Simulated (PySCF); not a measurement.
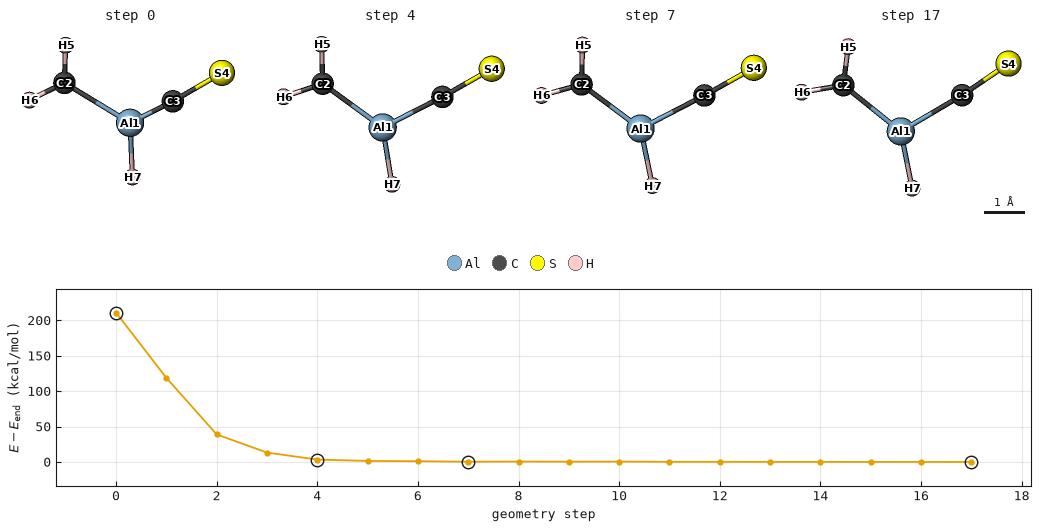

Frames of a relaxation of C$_{2}$H$_{3}$AlS, marked on the history of the run. Style: ball-and-stick. Shown at a tilt.



Level of theory: PySCF, RKS PBE-D4/def2-SVP, density fitting. 

What happens along the run?

Answer. The largest move after the best rigid fit is that of Al1, 0.36 Å. By element the largest moves are Al 0.36 Å, S 0.32 Å, H 0.31 Å, C 0.30 Å. Among the contacts that change: Al1–C3 1.301 → 1.951 Å, Al1–H7 1.520 → 1.592 Å, Al1–C2 1.930 → 1.866 Å, C2–H5 1.060 → 1.107 Å. Bond angles that change, for instance: C2–Al1–H7 122.0° → 138.7°, C2–Al1–C3 117.1° → 105.0°, H5–C2–H6 124.0° → 112.2°. Over 17 geometry steps the energy falls by 210.8 kcal/mol. Cost: 81 s on 2 threads of Intel Xeon 6975P-C, with other jobs on the host. From step 0 to 4: C and S atoms move most (0.29 Å), energy −207.5 kcal/mol. From step 4 to 7: Al and C and S atoms move most (0.07 Å), energy −3.02 kcal/mol. From step 7 to 17: S4 moves most (0.16 Å), energy −0.32 kcal/mol.

```tsv
step	E − E(0), kcal/mol
0	0.00
1	-92.10
2	-171.95
3	-197.61
4	-207.49
5	-209.42
6	-209.80
7	-210.51
8	-210.27
9	-210.44
10	-210.33
11	-210.62
12	-210.64
13	-210.67
14	-210.72
15	-210.78
16	-210.81
17	-210.83
```
